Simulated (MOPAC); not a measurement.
**SF$_{2}$: property calculation**

The run: property calculation of SF$_{2}$ (sulfur difluoride), SMILES FSF. Method and program: PM6-D3H4X, closed shell, dispersion D3H4X, COSMO solvent acetone (MOPAC 23.2.5).

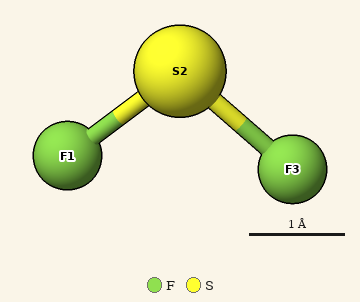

Figure 1. The input geometry (ball-and-stick view, seen at a tilt; atoms are numbered from 1 in the order of the input). Bond lengths as drawn: F–S 1.59 Å.

**The input (input.mop)**
```
PM6-D3H4X LOCALIZE 1SCF EPS=20.5 VECTORS BONDS AUX(PRECISION=9) THREADS=1


F   1.15491 1  0.03341 1 -0.11949 1
S   2.73601 1  0.07795 1  0.03439 1
F   3.11200 1 -0.35139 1 -1.44879 1
```

Hardware: 1 thread of Arm Neoverse V2, 24 GiB of memory available, shared host.

Launched with:
```bash
obabel -:"FSF" --gen3d -omop -xk "PM6-D3H4X LOCALIZE 1SCF EPS=20.5 VECTORS BONDS AUX(PRECISION=9) THREADS=1" -O input.mop
mopac input.mop
```

**The program's output**
```
MOPAC v23.2.5
PM6-D3H4X CALCULATION RESULTS

 *  PM6-D3H4   - CORRECT DISPERSION AND HYDROGEN BOND TERMS USING THE D3H4 METHOD
 *  EPS=20.5   - USE COSMO IMPLICIT SOLVATION MODEL
 *  1SCF       - DO 1 SCF AND THEN STOP
 *  THREADS=1  - MULTI-THREADING NOT USED
 *  AUX        - OUTPUT AUXILIARY INFORMATION
 *  VECTORS    - FINAL EIGENVECTORS TO BE PRINTED
 *  BONDS      - FINAL BOND-ORDER MATRIX TO BE PRINTED
 *  LOCALIZE   - LOCALIZED ORBITALS TO BE PRINTED
PM6-D3H4X LOCALIZE 1SCF EPS=20.5 VECTORS BONDS AUX(PRECISION=9) THREADS=1

   ATOM   CHEMICAL          X               Y               Z
  NUMBER   SYMBOL      (ANGSTROMS)     (ANGSTROMS)     (ANGSTROMS)

     1       F          1.15491000  *   0.03341000  *  -0.11949000  *
     2       S          2.73601000  *   0.07795000  *   0.03439000  *
     3       F          3.11200000  *  -0.35139000  *  -1.44879000  *

          CARTESIAN COORDINATES

    NO.       ATOM           X           Y           Z

     1         F          1.1549      0.0334     -0.1195
     2         S          2.7360      0.0780      0.0344
     3         F          3.1120     -0.3514     -1.4488

           Empirical Formula: F2 S  =     3 atoms

      MOLECULAR POINT GROUP   :   C2v

      RHF CALCULATION, NO. OF DOUBLY OCCUPIED LEVELS = 10

 -------------------------------------------------------------------------------
 PM6-D3H4X LOCALIZE 1SCF EPS=20.5 VECTORS BONDS AUX(PRECISION=9) THREADS=1

     1SCF WAS SPECIFIED, SO BFGS WAS NOT USED
     SCF FIELD WAS ACHIEVED

                              PM6-D3H4X CALCULATION

          FINAL HEAT OF FORMATION =        -75.37477 KCAL/MOL =    -315.36802 KJ/MOL
          VAN DER WAALS AREA      =         77.93 SQUARE ANGSTROMS

          DIELECTRIC ENERGY       =         -0.07035 EV
          COSMO AREA              =         77.93 SQUARE ANGSTROMS
          COSMO VOLUME            =         60.67 CUBIC ANGSTROMS

          IONIZATION POTENTIAL    =          9.473786 EV
          HOMO LUMO ENERGIES (EV) =         -9.474 -0.958
          NO. OF FILLED LEVELS    =         10
          MOLECULAR WEIGHT        =         70.0568         POINT GROUP:  C2v

          MOLECULAR DIMENSIONS (Angstroms)

            Atom       Atom       Distance
            F     3    F     1     2.39694
            S     2    F     3     1.04365
            F     3    F     1     0.00000

          SCF CALCULATIONS        =          2

          WALL-CLOCK TIME         =      0.012 SECONDS
          COMPUTATION TIME        =      0.009 SECONDS

   ATOM   CHEMICAL          X               Y               Z
  NUMBER   SYMBOL      (ANGSTROMS)     (ANGSTROMS)     (ANGSTROMS)

     1       F          1.15491000  *   0.03341000  *  -0.11949000  *
     2       S          2.73601000  *   0.07795000  *   0.03439000  *
     3       F          3.11200000  *  -0.35139000  *  -1.44879000  *

                             CARTESIAN COORDINATES

   1    F        1.154910000     0.033410000    -0.119490000
   2    S        2.736010000     0.077950000     0.034390000
   3    F        3.112000000    -0.351390000    -1.448790000

           Empirical Formula: F2 S  =     3 atoms

      MOLECULAR POINT GROUP   :   C2v

                EIGENVECTORS

   Root No.       2         3         4         5         6         7         8         9

                 1 b2      2 a1      2 b2      1 b1      3 a1      1 a2      3 b2      4 a1

               -41.558   -25.696   -17.523   -17.297   -17.039   -16.659   -15.816   -13.329

  S   F    1   -0.6862   -0.1539    0.0734    0.0004    0.0199   -0.0000   -0.0412   -0.0274
  Px  F    1   -0.0220    0.3018   -0.3772   -0.0022   -0.1342    0.0001    0.4448    0.4534
  Py  F    1   -0.0023    0.0032   -0.1391    0.6601    0.1839   -0.6677   -0.1378    0.0610
  Pz  F    1   -0.0081    0.0110   -0.4692   -0.1920    0.6369    0.1938   -0.4789    0.2097
  S   S    2    0.0030    0.8646    0.0003    0.0004    0.1205    0.0004   -0.0002   -0.4292
  Px  S    2    0.1248   -0.0877    0.3775    0.0023    0.1452    0.0002   -0.2015   -0.3054
  Py  S    2   -0.0254   -0.0340   -0.0764    0.2706    0.0538    0.0044    0.0404   -0.1205
  Pz  S    2   -0.0876   -0.1183   -0.2586   -0.0791    0.1879   -0.0009    0.1395   -0.4131
  x2  S    2   -0.0209    0.0272   -0.0718    0.0115    0.0076    0.0120    0.0925    0.1342
  xz  S    2   -0.0135   -0.0075   -0.0446    0.0087   -0.0869   -0.0172    0.0581   -0.0758
  z2  S    2    0.0317    0.0069    0.1068    0.0211   -0.0285    0.0204   -0.1379    0.0394
  yz  S    2    0.0107    0.0140    0.0360   -0.0375   -0.0126   -0.0376   -0.0461    0.0616
  xy  S    2   -0.0039   -0.0021   -0.0128   -0.0316   -0.0251    0.0590    0.0167   -0.0220
  S   F    3    0.7088   -0.1534   -0.0741   -0.0003    0.0181    0.0001    0.0418   -0.0275
  Px  F    3    0.0001   -0.0893    0.3233    0.0033    0.6689    0.0021    0.6253    0.0565
  Py  F    3    0.0069    0.0796    0.1404    0.6414    0.0267    0.6866   -0.0713    0.1392
  Pz  F    3    0.0239    0.2753    0.4979   -0.1829    0.1032   -0.1988   -0.2432    0.4800

   Root No.      10        11        12        13        14        15        16        17

                 2 b1      4 b2      5 a1      6 a1      3 b1      2 a2      7 a1      5 b2

                -9.474    -0.958    -0.632     2.619     2.680     2.877     3.074     3.335

  S   F    1   -0.0000    0.0638    0.0664    0.0119    0.0001    0.0000   -0.0289    0.0477
  Px  F    1    0.0004    0.2627    0.3726    0.0881    0.0004    0.0003   -0.1927    0.3003
  Py  F    1   -0.1867    0.0317   -0.0162    0.0227    0.0563    0.0513    0.0042    0.0101
  Pz  F    1    0.0539    0.1104   -0.0565    0.0778   -0.0170   -0.0142    0.0145    0.0352
  S   S    2   -0.0009   -0.0034   -0.1121   -0.0363   -0.0015    0.0011    0.0671    0.0028
  Px  S    2   -0.0008    0.6439    0.4378    0.0135    0.0004    0.0004   -0.0917    0.2389
  Py  S    2    0.9180   -0.1226    0.1750    0.0054   -0.0835    0.0003   -0.0369   -0.0471
  Pz  S    2   -0.2649   -0.4287    0.6081    0.0217    0.0239   -0.0006   -0.1269   -0.1627
  x2  S    2   -0.0232    0.2399    0.2477   -0.3832   -0.2125    0.1524    0.6639   -0.4369
  xz  S    2   -0.0174    0.1504   -0.0029    0.8594   -0.1697   -0.2188    0.2647   -0.2690
  z2  S    2   -0.0394   -0.3518    0.1270    0.1428   -0.3744    0.2714    0.4232    0.6407
  yz  S    2    0.0740   -0.1166    0.1461   -0.0283    0.6828   -0.4898    0.4436    0.2127
  xy  S    2    0.0589    0.0434   -0.0009    0.2483    0.5525    0.7807    0.0754   -0.0800
  S   F    3    0.0001   -0.0621    0.0675    0.0124   -0.0000   -0.0001   -0.0293   -0.0479
  Px  F    3   -0.0002   -0.0249   -0.1792    0.0465   -0.0006    0.0008    0.0790    0.0666
  Py  F    3   -0.1868   -0.0772    0.0937    0.0325    0.0559   -0.0520   -0.0496   -0.0826
  Pz  F    3    0.0553   -0.2655    0.3231    0.1086   -0.0168    0.0144   -0.1719   -0.2854

              NET ATOMIC CHARGES AND DIPOLE CONTRIBUTIONS

  ATOM NO.   TYPE          CHARGE      No. of ELECS.   s-Pop       p-Pop       d-Pop
    1          F          -0.228634        7.2286     1.97654     5.25210
    2          S           0.456006        5.5440     1.96317     3.34924     0.23159
    3          F          -0.227372        7.2274     1.97655     5.25082
 DIPOLE           X         Y         Z       TOTAL
 POINT-CHG.     1.326     0.518     1.789     2.286
 HYBRID        -0.286    -0.103    -0.361     0.472
 SUM            1.040     0.414     1.428     1.814

          ATOMIC ORBITAL ELECTRON POPULATIONS

     Atom    s        px        py        pz      x^2-y^2     xz        z^2       yz        xy
    1  F   1.97654   1.31425   1.98459   1.95326
    2  S   1.96317   0.65605   1.88749   0.80569   0.06852   0.03921   0.07261   0.03221   0.01905
    3  F   1.97655   1.90884   1.93818   1.40380

          BONDING CONTRIBUTION OF EACH M.O.

  0.1548  0.1309  0.4286  1.0935  0.0483  0.2641  0.0479  0.7521  1.1485  0.0040
 -0.8973 -1.5118 -0.1878 -0.0545 -0.0457 -0.3912 -0.9844

            (VALENCIES)   BOND ORDERS

     1  F     (1.033)     2  S 1.002     3  F 0.031

     2  S     (2.005)     3  F 1.003     1  F 1.002

     3  F     (1.034)     2  S 1.003     1  F 0.031

          NUMBER OF ITERATIONS =   6
          LOCALIZATION VALUE =   8.961626872

 NUMBER OF CENTERS  LMO ENERGY     COMPOSITION OF ORBITALS
                                   (AS PERCENT OF THE LMO)

  1    1.0006        -39.85458   F  1 100.0
  2    1.0007        -39.84396   F  3 100.0
  3    1.0000        -22.57085   S  2 100.0
  4    1.8534        -18.66045   F  1 64.09   S  2 35.88
  5    1.8544        -18.64552   F  3 64.04   S  2 35.93
  6    1.0135        -16.68965   F  1 99.33
  7    1.0466        -16.68490   F  1 97.73   S  2  1.99
  8    1.0127        -16.67015   F  3 99.37
  9    1.0476        -16.66831   F  3 97.68   S  2  2.03
 10    1.0000        -10.07012   S  2 100.0

                     LOCALIZED ORBITALS

    ROOT NO.    1           2           3           4           5           6

           -39.85458   -39.84396   -22.57085   -18.66045   -18.64552   -16.68965

  S  F   1   0.98364     0.00065     0.00000     0.14353    -0.00167    -0.00021
 PX  F   1  -0.17878     0.00296     0.00000     0.78542    -0.01288    -0.01179
 PY  F   1  -0.00361     0.00027    -0.00000     0.01635     0.00246     0.98918
 PZ  F   1  -0.01240     0.00096    -0.00000     0.05634     0.00857    -0.12113

  S  S   2  -0.00061    -0.00071     0.98495     0.07468     0.07549    -0.00149
 PX  S   2  -0.00678     0.00875     0.09530    -0.54868     0.06937    -0.00405
 PY  S   2   0.00186    -0.00117     0.03724    -0.03317    -0.15390     0.00959
 PZ  S   2   0.00650    -0.00412     0.12841    -0.11482    -0.53511     0.01517
 X2  S   2  -0.01229     0.00081    -0.04239     0.17072     0.00593     0.00661
 XZ  S   2  -0.00124     0.00702     0.01853     0.01740    -0.08669     0.00802
 Z2  S   2   0.00798    -0.01151    -0.01807    -0.09184     0.15308     0.00915
 YZ  S   2   0.00052    -0.00597    -0.02072     0.00297     0.08488    -0.01240
 XY  S   2  -0.00036     0.00203     0.00535     0.00502    -0.02499    -0.07720

  S  F   3   0.00064     0.98369     0.00000    -0.00166     0.14326     0.00164
 PX  F   3  -0.00005     0.04757    -0.00000     0.01280    -0.20707    -0.00254
 PY  F   3   0.00086    -0.04815     0.00000    -0.00256     0.21179     0.00196
 PZ  F   3   0.00294    -0.16568     0.00000    -0.00881     0.72948     0.00774

    ROOT NO.    7           8           9          10

           -16.68490   -16.67015   -16.66831   -10.07012

  S  F   1  -0.00142    -0.00026     0.01033    -0.00000
 PX  F   1  -0.07196    -0.00135     0.05283    -0.00000
 PY  F   1   0.11637    -0.00028     0.00048     0.00000
 PZ  F   1   0.97905     0.00003     0.00169     0.00000

  S  S   2  -0.00943     0.00040    -0.00987    -0.00040
 PX  S   2  -0.02544    -0.00269     0.11088    -0.00053
 PY  S   2   0.02875     0.00484     0.00343     0.95740
 PZ  S   2   0.10306    -0.00166     0.01118    -0.27530
 X2  S   2   0.01283     0.01985     0.04649    -0.01907
 XZ  S   2  -0.08498    -0.00115    -0.06248    -0.01418
 Z2  S   2   0.00896     0.03711    -0.03644    -0.03229
 YZ  S   2   0.01196    -0.06643    -0.00776     0.06047
 XY  S   2  -0.01161     0.01017    -0.01781     0.04826

  S  F   3   0.01016     0.00009    -0.00153     0.00000
 PX  F   3  -0.01573    -0.02390     0.95304     0.00000
 PY  F   3   0.01385     0.95518     0.09662     0.00000
 PZ  F   3   0.04754    -0.28413     0.24325     0.00000

          BONDING CONTRIBUTION OF EACH M.O.

  0.0025  0.0025  0.0000  1.8204  1.8218  0.0529  0.1597  0.0503  0.1626 -0.0000
 -0.8973 -1.5118 -0.1878 -0.0545 -0.0457 -0.3912 -0.9844

 *                    *
 * JOB ENDED NORMALLY *
 *                    *

 TOTAL JOB TIME:             0.02 SECONDS

 == MOPAC DONE ==
```

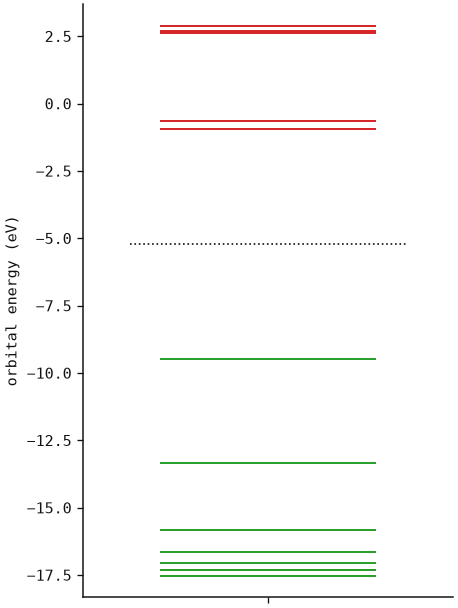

Figure 2. Orbital energies near the frontier; the dotted line parts filled from empty levels, and levels within 0.02 eV of each other stand side by side. Highest filled −9.47 eV, lowest empty −0.96 eV, 8.51 eV apart.

**Key numbers**

- outcome: converged
- heat of formation: −75.37 kcal/mol
- basis functions: 17
- HOMO: −9.47 eV
- LUMO: −0.96 eV
- dipole moment: 1.81 D
- peak memory: 0.11 GiB

**Notes**

MOPAC's energies along a path are heats of formation.
